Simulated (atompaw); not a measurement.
**A PAW (atompaw) potential for Sc, from input to tests**

Aim: build the potential from the settings below, then test how well it stands in for the atom: scattering, ghost states and the plane-wave cutoff that it needs.

Program: atompaw 4.2.0.5. Reference atom: PBE, scalar-relativistic, spherical and spin-unpolarised. All values are calculated.

**1. Starting point**

Typed settings, in words:

```json
{
 "element": "scandium (Sc, Z = 21)",
 "type": "PAW",
 "frozen core": "[Ne]",
 "valence charge": "11",
 "reference configuration": "3s2 3p6 3d1 4s0 4p0 (charge +2)",
 "partial waves": "3s (bound); 4s (bound, empty); 3p (bound); 4p (bound, empty); 3d (bound); 3d channel at 0.25 Ry",
 "local potential": "ultrasoft scheme with l = 3 at 0 Ry, radius 1.75 bohr",
 "core correction": "smooth core density matched at 2.05 bohr",
 "augmentation charge": "besselshape compensation charge, radius 1.80 bohr; PAW radius 2.40 bohr; waves and projectors: bloechl"
}
```

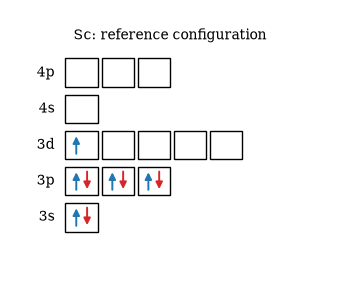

The outer shells as boxes. The arrows follow Hund's rule for the drawing; the calculation itself is spin-unpolarised.

An earlier all-electron run gives the scale for the radii.

All-electron outer shells of the reference configuration (PBE, scalar-relativistic, ld1.x):

```
shell  level (eV)  outermost node (bohr)  outermost maximum (bohr)
   2p     -403.75                      –                      0.23
   3s      -70.40                   0.42                      0.92
   3p      -48.95                   0.39                      0.97
   3d      -17.91                      –                      1.08
   4s      -15.89                   1.31                      2.73
   4p      -11.75                   1.45                      3.22
   4f       -3.88                      –                      6.32
```

**2. Generating the potential**

Input file Sc.input:

```
Sc 21
GGA-PBE scalarrelativistic loggrid 1500 logderivrange -7 5 301
4 4 3 0 0 0
4 0 0
4 1 0
3 2 1
0 0 0
c
c
v
v
c
v
v
v
2
2.40 1.80 1.75 2.05
n
n
y
0.25
n
bloechl besselshape
3 0 ultrasoft
PWSCFOUT
UPFDX 0.0125d0 UPFXMIN -7.d0 UPFZMESH 21.d0
END
```

Launch:

```
$ atompaw < Sc.input > Sc.log
```

What the program wrote to the file Sc (summary file):

```text
 Completed calculations for Sc (AE)

 Exchange-correlation type: GGA, Perdew-Burke-Ernzerhof

 Radial integration grid is logarithmic 
 r0 =   3.8866614E-04 h =   8.1619889E-03   n =      1500 rmax =   8.0000000E+01

 Scalar relativistic calculation

 AEatom converged in  25 iterations
   nz     =  21.00
   delta  =       6.896120599141E-17

 All Electron Orbital energies:         
  n  l      occupancy      energy
  1  0      2.0000000E+00 -3.2434989E+02
  2  0      2.0000000E+00 -3.5999210E+01
  3  0      2.0000000E+00 -5.1744446E+00
  4  0      0.0000000E+00 -1.1677408E+00
  2  1      6.0000000E+00 -2.9674931E+01
  3  1      6.0000000E+00 -3.5978633E+00
  4  1      0.0000000E+00 -8.6348929E-01
  3  2      1.0000000E+00 -1.3164715E+00

 Total energy
   Total                    :    -1526.66748417874419

 ---
 Completed calculations for Sc (SC)

 Exchange-correlation type: GGA, Perdew-Burke-Ernzerhof

 Radial integration grid is logarithmic 
 r0 =   3.8866614E-04 h =   8.1619889E-03   n =      1500 rmax =   8.0000000E+01

 Scalar relativistic calculation

 SCatom converged in   1 iterations
   nz     =  21.00
   delta  =       9.105271353832E-18

 Valence Electron Orbital energies:         
  n  l      occupancy      energy
   3  0      2.0000000E+00 -5.1744446E+00
   4  0      0.0000000E+00 -1.1677408E+00
   3  1      6.0000000E+00 -3.5978633E+00
   4  1      0.0000000E+00 -8.6348929E-01
   3  2      1.0000000E+00 -1.3164715E+00

 Total energy
   Total                    :    -1526.66748417703093
   Valence                  :     -155.18135462323596

 PAW parameters: 
       lmax =            2
         rc =    2.4118090862789989     
        irc =         1071
   rc_shape =    1.8124041556091046     
    rc_vloc =    1.7541758654758992     
    rc_core =    2.0652934070126219     
   Vloc: Non norm-conserving form with l= 3;e=   0.0000E+00
   Projector type: Bloechl + Gram-Schmidt ortho.
   Bessel compensation charge shape zeroed at   1.8124E+00

 Number of basis functions     6
 No.   n  nodes  l      Energy         Cp coeff         Occ
  1    3    2    0   -0.5174445E+01 -0.2739799E+01  0.2000000E+01
  2    4    3    0   -0.1167741E+01 -0.4917672E+01  0.0000000E+00
  3    3    1    1   -0.3597863E+01  0.9649531E+00  0.6000000E+01
  4    4    2    1   -0.8634893E+00  0.1183760E+01  0.0000000E+00
  5    3    0    2   -0.1316471E+01  0.3419082E+01  0.1000000E+01
  6  999    1    2    0.2500000E+00  0.6308893E+01  0.0000000E+00

 Eigenvalues of overlap operator (in the basis of projectors):
    1        3.35822288E-01
    2        9.52289514E-01
    3        1.28603378E+00
    4        3.40632437E+00
    5        6.58441366E+00
    6        7.58759024E+00

 Orbital leakage outside PAW augmentation regions
   orb  is_core?  %out_of_sphere
   1 0    T           0.00
   2 0    T           0.00
   3 0    F           0.59
   4 0    F          74.16
   2 1    T           0.00
   3 1    F           1.72
   4 1    F          85.67
   3 2    F          14.49

 Summary of PAW energies
   Total valence energy     :   -155.18135146774864
   Smooth energy            :     32.86235089672437
   One center               :   -188.04370236447301
   Smooth kinetic           :     32.33780419871380
   Vloc energy              :     -2.02133371213128
   Smooth exch-corr         :    -12.46699844806982
   One-center xc            :    -64.64558904484331
```

It took 1.2 s on 1 thread, shared host.

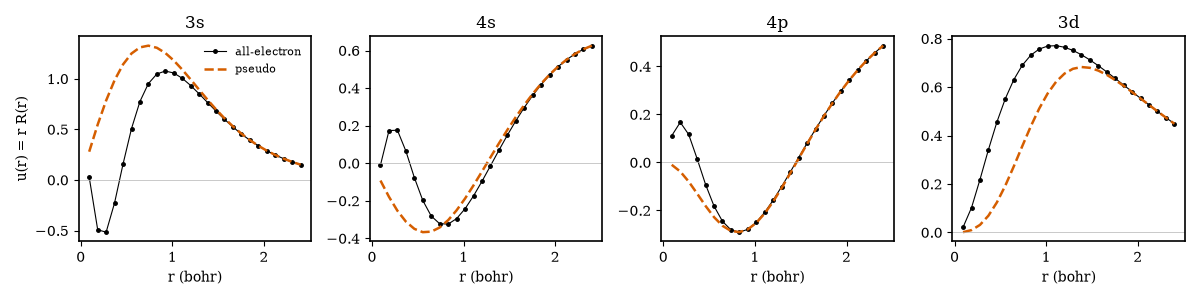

Bound waves of the atom and their pseudo partners (3s, 4s, 4p, 3d). The curves join 26 sampled radii, too few to resolve the innermost nodes.

**3. Logarithmic derivatives**

Taken from the files of the generation run. The phase is arctan(r·u′/u) with u = r·R, unwrapped, with energies in Ry. A pole is an energy at which the radial function vanishes at the test radius. The pseudo phase is shifted by a multiple of π to meet the all-electron one at the reference energy. Levels narrower than the energy grid can be missing from the poles. The last column is the largest difference on the grid between −1 and +1 Ry.

| channel | radius (bohr) | reference (Ry) | poles AE | poles PS | window around the reference with phases within 0.05 rad (Ry) | largest difference near zero (rad) |
| --- | --- | --- | --- | --- | --- | --- |
| s | 2.41 | -1.17 | -5.09, 2.56 | -5.09, 2.27 | below 3.4 | 0.011 |
| p | 2.41 | -0.86 | -3.44, 3.51 | -3.44, 3.49 | the whole range | 0.001 |
| d | 2.41 | -1.32 | -0.88, 4.72 | -0.88 | the whole range | 0.002 |

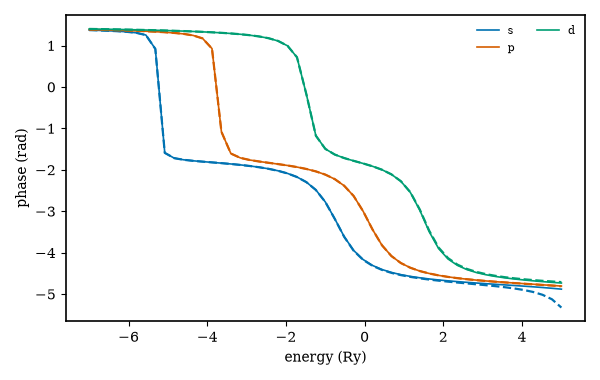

Phases by channel: all-electron solid, pseudo dashed.

**4. Cutoff and ghost test in a Bessel basis**

This step uses the generator's waves and projectors in a separate script. Basis: spherical Bessel functions vanishing at 20 bohr, q² up to the cutoff; potential fixed at the reference.

All-electron valence levels (Ry): 3s -5.1744, 4s -1.1677, 3p -3.5979, 4p -0.8635, 3d -1.3165. The lowest levels of each channel (Ry) by cutoff; the last column sums, over occupied levels, occupation times the distance from the level at 400 Ry. A positive value at high cutoff is not a bound level.

| cutoff (Ry) | s #1 | s #2 | p #1 | p #2 | d #1 | f #1 | Σ f·Δε (mRy) |
| --- | --- | --- | --- | --- | --- | --- | --- |
| 8 | -4.7493 | -1.1223 | -2.9681 | -0.7470 | -0.9550 | -0.2843 | 4990.1 |
| 12 | -5.0505 | -1.1535 | -3.3318 | -0.8042 | -1.1315 | -0.2846 | 2029.5 |
| 15 | -5.1134 | -1.1599 | -3.4770 | -0.8318 | -1.1961 | -0.2847 | 967.3 |
| 21 | -5.1665 | -1.1664 | -3.5643 | -0.8525 | -1.2853 | -0.2847 | 248.3 |
| 30 | -5.1737 | -1.1676 | -3.5949 | -0.8622 | -1.3112 | -0.2848 | 24.8 |
| 35 | -5.1742 | -1.1677 | -3.5971 | -0.8631 | -1.3150 | -0.2848 | 6.4 |
| 40 | -5.1744 | -1.1677 | -3.5976 | -0.8634 | -1.3161 | -0.2848 | 2.3 |
| 45 | -5.1744 | -1.1677 | -3.5978 | -0.8635 | -1.3163 | -0.2848 | 0.7 |
| 55 | -5.1744 | -1.1677 | -3.5979 | -0.8635 | -1.3165 | -0.2848 | 0.1 |
| 400 | -5.1744 | -1.1677 | -3.5979 | -0.8635 | -1.3165 | -0.2848 | 0.0 |

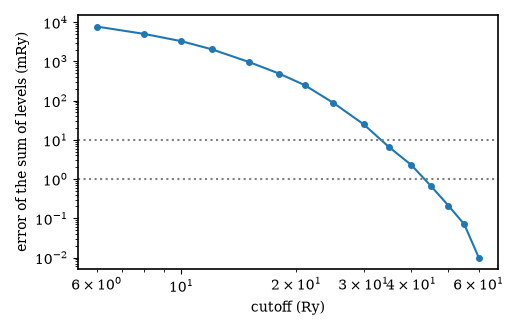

Occupation-weighted error of the valence levels against the cutoff; the dotted lines mark 10 and 1 mRy.

The sum stays within 10 mRy from 35 Ry and within 1 mRy from 45 Ry. The sum leaves out empty levels, which can need more. Ghost test: no level below the all-electron spectrum of its channel (s, p, d, f tested).

**5. Results**

| quantity | value |
| --- | --- |
| cutoffs for 10 and 1 mRy, occupied levels | 35 Ry and 45 Ry |
| bound ghosts | none found |
| largest phase difference near zero energy, channels read | 0.011 rad |
| lowest eigenvalue of the overlap (Bessel basis) | 0.558 (s) |
| share of valence orbitals outside the PAW sphere | 3s 1 %, 4s 74 %, 3p 2 %, 4p 86 %, 3d 14 % |
| UPF file | written |

It counts as soft on the atom at that tolerance, with 35 Ry needed at the looser tolerance. It is free of bound ghosts as far as tested. Near zero energy the phases of the channels with partial waves agree within 0.011 rad. These are tests on the free atom; a crystal test is still owed.
